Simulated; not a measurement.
**Single-point calculation of C₇H₁₅AlO**

The run: single-point calculation of C₇H₁₅AlO (Al(CO)Et3), multiplicity 2. Method and program: UKS LC-wPBE/6-31G.

The geometry comes from this level: PBE-D4/def2-SVP.

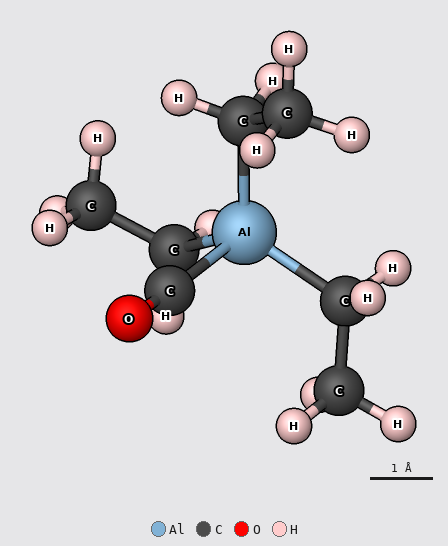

*The structure (ball-and-stick view, seen at a tilt). Sticks mark near contacts.*

**The input**
```yaml
crystal:
  periodic: [false, false, false]
  atoms:
    - {symbol: Al, position_ang: [0.008003, 0.000973, -0.160323]}
    - {symbol: C, position_ang: [-0.023016, 0.111655, 1.950901]}
    - {symbol: O, position_ang: [-0.071184, 0.111938, 3.094056]}
    - {symbol: C, position_ang: [1.970374, 0.258160, -0.469734]}
    - {symbol: C, position_ang: [2.897860, -0.848619, 0.050704]}
    - {symbol: H, position_ang: [2.285266, 1.251353, -0.079256]}
    - {symbol: H, position_ang: [2.072649, 0.348695, -1.577296]}
    - {symbol: H, position_ang: [3.963868, -0.685991, -0.220943]}
    - {symbol: H, position_ang: [2.863089, -0.932803, 1.158440]}
    - {symbol: H, position_ang: [2.614477, -1.845925, -0.346849]}
    - {symbol: C, position_ang: [-1.229088, 1.525427, -0.561944]}
    - {symbol: C, position_ang: [-0.705581, 2.931112, -0.234702]}
    - {symbol: H, position_ang: [-2.217272, 1.350182, -0.081301]}
    - {symbol: H, position_ang: [-1.431434, 1.440408, -1.656373]}
    - {symbol: H, position_ang: [-1.401660, 3.737886, -0.553757]}
    - {symbol: H, position_ang: [-0.539121, 3.069454, 0.855786]}
    - {symbol: H, position_ang: [0.268698, 3.135038, -0.727451]}
    - {symbol: C, position_ang: [-0.725843, -1.864569, -0.287209]}
    - {symbol: C, position_ang: [-2.182800, -2.062272, 0.152289]}
    - {symbol: H, position_ang: [-0.052465, -2.578135, 0.237890]}
    - {symbol: H, position_ang: [-0.616464, -2.119586, -1.368897]}
    - {symbol: H, position_ang: [-2.553689, -3.094658, -0.031674]}
    - {symbol: H, position_ang: [-2.321458, -1.865642, 1.237887]}
    - {symbol: H, position_ang: [-2.873168, -1.374092, -0.380255]}
basis:
  gaussian: {orbitals: 6-31G}
magnetization: {spin_polarized: true, initial_magnetization: 1}
hamiltonian: {xc: {name: LC-wPBE}}
scf: {omitted_lower_state_checks: [starts]}
output: {forces: true}
```

Command:
```bash
dft run in.yaml --threads 4 --pin off --events-out ev --progress --plain --max-ram 6963MiB
```

**Log**
```
Error: a molecule whose nuclei and cores have a total charge of 78 cannot have a net charge of 0 together with 1 unpaired electrons
```

**What the run reported**

```json
{"quantity": "outcome", "value": "refused by the program"}
{"quantity": "hardware", "value": "4 threads of Arm Neoverse V2, 23 GiB of memory available, shared host"}
```

This input holds a deliberate fault: the charge and multiplicity don't fit the number of electrons. The program refused the input: “a molecule whose nuclei and cores have a total charge of 78 cannot have a net charge of 0 together with 1 unpaired electrons”

Timing: the run behind this (24 atoms in its input) lasted 0.05 s of wall time on 4 threads of Arm Neoverse V2. The machine was shared with other jobs. The program was a development build.
